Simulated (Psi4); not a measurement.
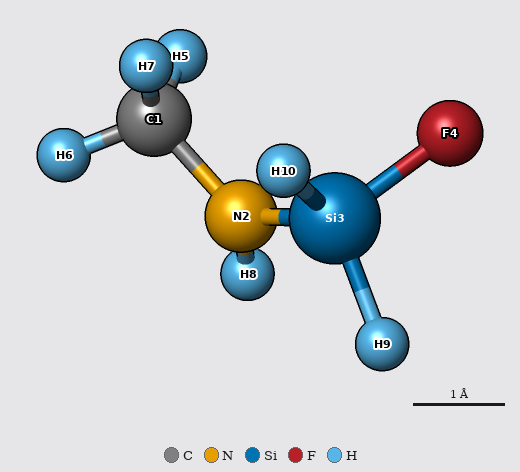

Figure 1. The structure (ball-and-stick view, seen at a tilt; atoms are numbered from 1 in the order of the input).

**CH6FNSi: single-point calculation**

The run: single-point calculation of CH6FNSi, SMILES CN[SiH2]F. Method and program: wB97X-D/def2-SVP, RKS (Psi4 1.11).

Input (ch6fnsi.inp)
```
memory 1.6 GB

molecule {
  0 1
  C     -0.619507     0.757881    -0.668907
  N     -0.278907    -0.177719     0.383193
  Si     1.025800    -0.740400     0.610900
  F      1.444900    -1.904300    -0.413400
  H     -1.080207     0.274281    -1.537507
  H     -1.301707     1.530981    -0.304007
  H      0.286093     1.261281    -1.015107
  H     -1.077007    -0.617719     0.812693
  H      1.028500    -1.356200     1.956800
  H      2.036700     0.324700     0.419600
  symmetry c1
}

set globals {
  basis def2-SVP
}

E, wfn = energy('wb97x-d', return_wfn=True)
```

Machine: 1 thread of Intel Xeon @ 2.50GHz (Skylake/Cascade Lake), 32 GiB of memory available, shared host.

Command:
```bash
psi4 ch6fnsi.inp ch6fnsi.out -n 1
```

Output
```
Psi4 1.11 release

   => Loading Basis Set <=

    Name: DEF2-SVP
    Role: ORBITAL
    Keyword: BASIS

   => WB97X-D: Empirical Dispersion <=

    Chai and Head-Gordon Dispersion Correction

        s6 =       1.000000

         ---------------------------------------------------------
                                   SCF
                              RKS Reference
                        1 Threads,   1525 MiB Core
         ---------------------------------------------------------

  ==> Geometry <==

    Molecular point group: c1
    Full point group: C1

    Geometry (in Angstrom), charge = 0, multiplicity = 1:

       Center              X                  Y                   Z               Mass
    ------------   -----------------  -----------------  -----------------  -----------------
         C           -1.185166148764     1.376143353078    -0.756362908174    12.000000000000
         N           -0.844566148764     0.440543353078     0.295737091826    14.003074004430
         SI           0.460140851236    -0.122137646922     0.523444091826    27.976926534650
         F            0.879240851236    -1.286037646922    -0.500855908174    18.998403162730
         H           -1.645866148764     0.892543353078    -1.624962908174     1.007825032230
         H           -1.867366148764     2.149243353078    -0.391462908174     1.007825032230
         H           -0.279566148764     1.879543353078    -1.102562908174     1.007825032230
         H           -1.642666148764     0.000543353078     0.725237091826     1.007825032230
         H            0.462840851236    -0.737937646922     1.869344091826     1.007825032230
         H            1.471040851236     0.942962353078     0.332144091826     1.007825032230

  Running in c1 symmetry.

  Rotational constants: A =      0.44662  B =      0.13237  C =      0.11576 [cm^-1]
  Rotational constants: A =  13389.22603  B =   3968.27793  C =   3470.35197 [MHz]
  Nuclear repulsion =  188.931869541621381

  Charge       = 0
  Multiplicity = 1
  Electrons    = 42
  Nalpha       = 21
  Nbeta        = 21

  ==> Algorithm <==

  SCF Algorithm Type is DF.
  DIIS enabled.
  MOM disabled.
  Fractional occupation disabled.
  Guess Type is SAD.
  Energy threshold   = 1.00e-06
  Density threshold  = 1.00e-06
  Integral threshold = 1.00e-12

  ==> Primary Basis <==

  Basis Set: DEF2-SVP
    Blend: DEF2-SVP
    Number of shells: 44
    Number of basis functions: 90
    Number of Cartesian functions: 94
    Spherical Harmonics?: true
    Max angular momentum: 2

  ==> DFT Potential <==

   => LibXC <=

    Version 7.1.2

   => Composite Functional: WB97X-D <=

    wB97X-D Hyb-GGA Exchange-Correlation Functional

    Deriv               =              1
    GGA                 =           TRUE
    Meta                =          FALSE

    Exchange Hybrid     =           TRUE
    MP2 Hybrid          =          FALSE

   => Exchange-Correlation Functionals <=

    1.0000   wB97X-D range-separated functional

   => Exact (HF) Exchange <=

    0.7780            HF,LR [omega = 0.2000]
    0.2220               HF

   => LibXC Density Thresholds  <==

    XC_HYB_GGA_XC_WB97X_D:  1.00E-14

   => Molecular Quadrature <=

    Radial Scheme          =       TREUTLER
    Pruning Scheme         =           NONE
    Nuclear Scheme         =       TREUTLER

    Blocking Scheme        =         OCTREE
    BS radius alpha        =              1
    Pruning alpha          =              1
    Radial Points          =             75
    Spherical Points       =            302
    Total Points           =         215236
    Total Blocks           =           1639
    Max Points             =            256
    Max Functions          =             89
    Weights Tolerance      =       1.00E-15

   => Loading Basis Set <=

    Name: (DEF2-SVP AUX)
    Role: JKFIT
    Keyword: DF_BASIS_SCF

  ==> Integral Setup <==

  DFHelper Memory: AOs need 0.086 GiB; user supplied 0.668 GiB.
  SCF_SUBTYPE=INCORE selected. In-core MEM_DF algorithm will be used.
  Using in-core AOs.

  ==> MemDFJK: Density-Fitted J/K Matrices <==

    J tasked:                   Yes
    K tasked:                   Yes
    wK tasked:                  Yes
    Omega:                2.000E-01
    Memory [MiB]:               684
    Algorithm:                 Core
    Schwarz Cutoff:           1E-12
    Mask sparsity (%):       1.4568
    Fitting Condition:        1E-10

   => Auxiliary Basis Set <=

  Basis Set: (DEF2-SVP AUX)
    Blend: DEF2-UNIVERSAL-JKFIT
    Number of shells: 149
    Number of basis functions: 465
    Number of Cartesian functions: 550
    Spherical Harmonics?: true
    Max angular momentum: 4

  Cached 100.0% of DFT collocation blocks in 0.449 [GiB].

  Minimum eigenvalue in the overlap matrix is 7.2257995907E-03.
  Reciprocal condition number of the overlap matrix is 1.2464728801E-03.
    Using symmetric orthogonalization.

  ==> Pre-Iterations <==

  SCF Guess: Superposition of Atomic Densities via on-the-fly atomic UHF (no occupation information).

   -------------------------
    Irrep   Nso     Nmo
   -------------------------
     A         90      90
   -------------------------
    Total      90      90
   -------------------------

  ==> Iterations <==

                           Total Energy        Delta E     RMS |[F,P]|

   @DF-RKS iter SAD:  -485.28904737869078   -4.85289e+02   0.00000e+00
   @DF-RKS iter   1:  -485.30562615667384   -1.65788e-02   7.69055e-03 ADIIS/DIIS
   @DF-RKS iter   2:  -485.34570911416557   -4.00830e-02   7.20806e-03 ADIIS/DIIS
   @DF-RKS iter   3:  -485.51048126546829   -1.64772e-01   5.00075e-04 ADIIS/DIIS
   @DF-RKS iter   4:  -485.51128742014578   -8.06155e-04   1.82932e-04 ADIIS/DIIS
   @DF-RKS iter   5:  -485.51140586758265   -1.18447e-04   7.14447e-05 DIIS
   @DF-RKS iter   6:  -485.51142195555934   -1.60880e-05   1.60874e-05 DIIS
   @DF-RKS iter   7:  -485.51142285785426   -9.02295e-07   4.62435e-06 DIIS
   @DF-RKS iter   8:  -485.51142295323626   -9.53820e-08   8.42812e-07 DIIS
  Energy and wave function converged.

  ==> Post-Iterations <==

   Electrons on quadrature grid:
      Ntotal   =   42.0000069283 ; deviation = 6.928e-06

    Orbital Energies [Eh]
    ---------------------

    Doubly Occupied:

       1A    -66.258054     2A    -24.765508     3A    -14.429295
       4A    -10.342504     5A     -5.400269     6A     -3.750174
       7A     -3.747101     8A     -3.745559     9A     -1.231385
      10A     -1.019071    11A     -0.793372    12A     -0.660564
      13A     -0.593203    14A     -0.551081    15A     -0.546223
      16A     -0.502257    17A     -0.499352    18A     -0.483576
      19A     -0.443892    20A     -0.393809    21A     -0.367461

    Virtual:

      22A      0.119587    23A      0.162529    24A      0.167099
      25A      0.170749    26A      0.196095    27A      0.216514
      28A      0.224680    29A      0.249056    30A      0.289047
      31A      0.301691    32A      0.426687    33A      0.470581
      34A      0.507286    35A      0.514468    36A      0.587959
      37A      0.609391    38A      0.631641    39A      0.637594
      40A      0.655273    41A      0.704863    42A      0.721796
      43A      0.737356    44A      0.744174    45A      0.803889
      46A      0.832952    47A      0.871366    48A      0.901714
      49A      0.976047    50A      0.989020    51A      1.100485
      52A      1.224774    53A      1.263873    54A      1.343444
      55A      1.389799    56A      1.392899    57A      1.400777
      58A      1.538126    59A      1.600219    60A      1.600914
      61A      1.659463    62A      1.675661    63A      1.731123
      64A      1.779603    65A      1.844652    66A      1.851183
      67A      1.867705    68A      1.899797    69A      1.943157
      70A      2.003938    71A      2.059313    72A      2.153581
      73A      2.218190    74A      2.286157    75A      2.321080
      76A      2.369475    77A      2.484618    78A      2.620509
      79A      2.689764    80A      2.733818    81A      2.903331
      82A      3.004558    83A      3.031961    84A      3.081493
      85A      3.201963    86A      3.206348    87A      3.288722
      88A      3.326480    89A      3.349305    90A      3.677591

    Final Occupation by Irrep:
              A
    DOCC [    21 ]
    NA   [    21 ]
    NB   [    21 ]

  @DF-RKS Final Energy:  -485.51142295323626

   => Energetics <=

    Nuclear Repulsion Energy =            188.9318695416213814
    One-Electron Energy =               -1045.5305723287931414
    Two-Electron Energy =                 403.7704415115987331
    DFT Exchange-Correlation Energy =     -32.6796918238348724
    Empirical Dispersion Energy =          -0.0034698538283528
    VV10 Nonlocal Energy =                  0.0000000000000000
    Total Energy =                       -485.5114229532362629

Computation Completed

Properties will be evaluated at   0.000000,   0.000000,   0.000000 [a0]

Properties computed using the SCF density matrix

 Multipole Moments:

 ------------------------------------------------------------------------------------
     Multipole            Electronic (a.u.)      Nuclear  (a.u.)        Total (a.u.)
 ------------------------------------------------------------------------------------

 L = 1.  Multiply by 2.5417464519 to convert [e a0] to [Debye]
 Dipole X            :          3.0412508           -4.0995780           -1.0583272
 Dipole Y            :         -5.3681495            6.0155573            0.6474078
 Dipole Z            :         -0.2777932            0.3027962            0.0250030
 Magnitude           :                                                    1.2408943

 ------------------------------------------------------------------------------------

	total time  =         13 seconds =       0.22 minutes

    Psi4 run time: 0:00:13.32
```

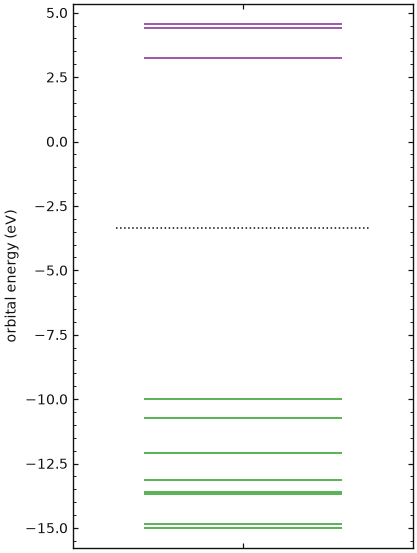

Figure 2. Orbital energies near the frontier; the dotted line parts filled from empty levels, and levels within 0.02 eV of each other stand side by side. Highest filled −10.00 eV, lowest empty 3.25 eV, 13.25 eV apart.

Results in brief

| quantity | value |
| --- | --- |
| outcome | converged |
| total energy | −485.511423 hartree |
| dispersion energy | −0.003470 hartree |
| basis functions | 90 |
| HOMO | −10.00 eV |
| LUMO | 3.25 eV |
| dipole moment | 3.15 D |
| wall time | 16 s |
| peak memory | 0.76 GiB |
